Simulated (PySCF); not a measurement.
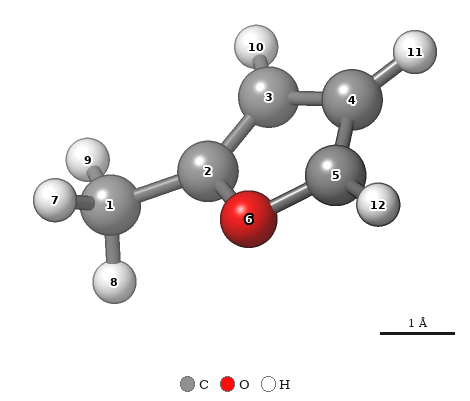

Fig. 1: The structure as given in the input (ball-and-stick view, seen at a tilt; atoms are numbered from 1 in the order of the input). Bond lengths as drawn: C–C 1.36 to 1.49 Å, C–H 1.07 to 1.09 Å and C–O 1.35 Å.

C5H6O: NMR shielding calculation

C5H6O, computed with GIAO PBE0/pcSseg-1 NMR shielding, non-relativistic, gas phase (PySCF 2.14.0).

The geometry comes from this level: GFN2-xTB. Figures and captions count atoms from 1; the log counts them from 0 in places.

Input:
```
{"job": {"kind": "nmr", "xc": "PBE0", "basis": "pcSseg-1"}, "charge": 0, "multiplicity": 1}
C      1.899567     0.146332     0.156571
C      0.420229     0.064640     0.026512
C     -0.445011    -0.980821     0.153795
C     -1.741911    -0.457388    -0.081243
C     -1.567198     0.865074    -0.334308
O     -0.263206     1.191385    -0.271513
H      2.175067     0.847126     0.943900
H      2.343975     0.496689    -0.774328
H      2.300644    -0.833633     0.396271
H     -0.195086    -1.996368     0.384559
H     -2.667757    -0.994955    -0.061814
H     -2.258114     1.651232    -0.564429
```

The first line tells a small driver script what to run in PySCF; the rest is the geometry in Å.

Machine: 1 CPU thread, shared host.

Run as:
```bash
OMP_NUM_THREADS=1 python <driver script> task.json out
```

Log:
```
coarse grid: 10240 points
cycle   1  E = -268.9073132444  dE =  1.111e+00  |g| = 4.592e-01  |ddm| = 3.201e+00
cycle   2  E = -268.8952364504  dE =  1.208e-02  |g| = 5.438e-01  |ddm| = 7.419e-01
cycle   3  E = -268.9539568143  dE = -5.872e-02  |g| = 7.178e-02  |ddm| = 3.607e-01
cycle   4  E = -268.9548513867  dE = -8.946e-04  |g| = 2.622e-02  |ddm| = 5.738e-02
cycle   5  E = -268.9549822833  dE = -1.309e-04  |g| = 8.069e-03  |ddm| = 2.299e-02
cycle   6  E = -268.9549934362  dE = -1.115e-05  |g| = 4.296e-03  |ddm| = 1.031e-02
cycle   7  E = -268.9549978856  dE = -4.449e-06  |g| = 3.757e-04  |ddm| = 3.631e-03
final grid: 99480 points
cycle   8  E = -269.0006893045  dE = -2.268e-05  |g| = 1.035e-02  |ddm| = 3.154e-02
cycle   9  E = -269.0006626582  dE =  2.665e-05  |g| = 1.600e-02  |ddm| = 1.588e-02
cycle  10  E = -269.0007095378  dE = -4.688e-05  |g| = 2.098e-03  |ddm| = 1.017e-02
cycle  11  E = -269.0007105598  dE = -1.022e-06  |g| = 2.814e-04  |ddm| = 1.880e-03
cycle  12  E = -269.0007105741  dE = -1.435e-08  |g| = 1.341e-04  |ddm| = 3.096e-04
cycle  13  E = -269.0007105786  dE = -4.515e-09  |g| = 1.796e-05  |ddm| = 1.232e-04
cycle  14  E = -269.0007105787  dE = -4.263e-11  |g| = 1.222e-05  |ddm| = 2.418e-05
```

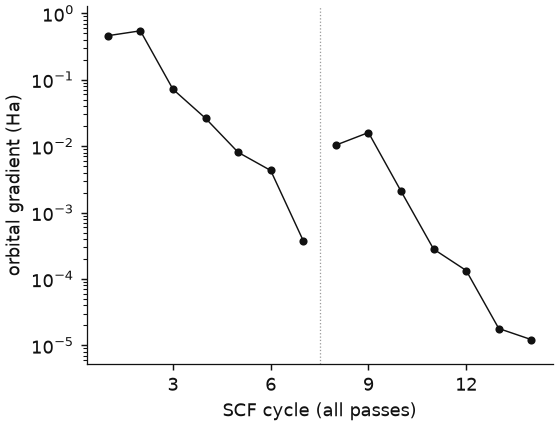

Fig. 2: Convergence of the self-consistent field: orbital gradient against the SCF cycle. The dotted line marks the change from a coarse to the final integration grid. The first 7 cycles use a coarse grid, the final grid takes over at cycle 8, and the field converges after 14 cycles in all.

```
converged SCF energy = -269.0007105787

GIAO shielding tensors (ppm)
atom      isotropic    diamagn.    paramagn.     s11        s22        s33       span
  0 C      170.504     245.283     -74.779    159.422    162.641    189.449     30.028
  1 C       29.872     258.053    -228.182    -47.615     37.574     99.656    147.271
  2 C       73.414     253.523    -180.109    -10.426     75.649    155.018    165.444
  3 C       69.698     255.961    -186.263    -19.367     67.532    160.929    180.296
  4 C       41.086     251.282    -210.197    -37.500     53.524    107.232    144.732
  5 O       28.415     398.324    -369.909   -106.403    -53.020    244.669    351.071
  6 H       29.213      27.804       1.409     24.920     27.143     35.577     10.657
  7 H       29.211      27.801       1.410     24.915     27.146     35.573     10.658
  8 H       29.440      28.825       0.614     24.648     28.779     34.891     10.243
  9 H       25.433      33.215      -7.783     23.185     25.659     27.453      4.268
 10 H       25.194      31.376      -6.182     23.493     25.750     26.339      2.847
 11 H       24.284      30.258      -5.974     21.539     25.415     25.898      4.359
```

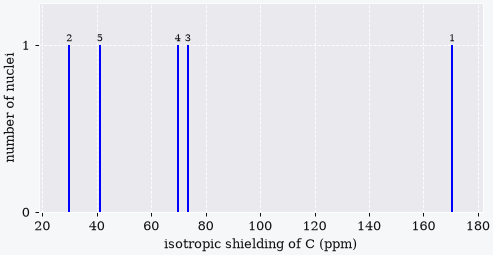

Fig. 3: Isotropic shieldings of the carbon nuclei in this fixed geometry, labelled by atom number; shielding grows to the right, so chemical shift grows to the left. The least shielded is C2 (29.9 ppm), the most shielded C1 (170.5 ppm).

Results in brief:

| quantity | value |
| --- | --- |
| outcome | converged |
| total energy | −269.000711 hartree |
| HOMO | −6.31 eV |
| LUMO | 0.50 eV |
| dipole moment | 0.60 D |
| isotropic shielding, C | 29.9 to 170.5 ppm |
| isotropic shielding, O | 28.4 ppm |
| isotropic shielding, H | 24.3 to 29.4 ppm |
| wall time | 11 s |
| peak memory | 0.67 GiB |

Hardware used: one thread of Intel Xeon at 2.3 GHz. The machine was shared with other jobs.
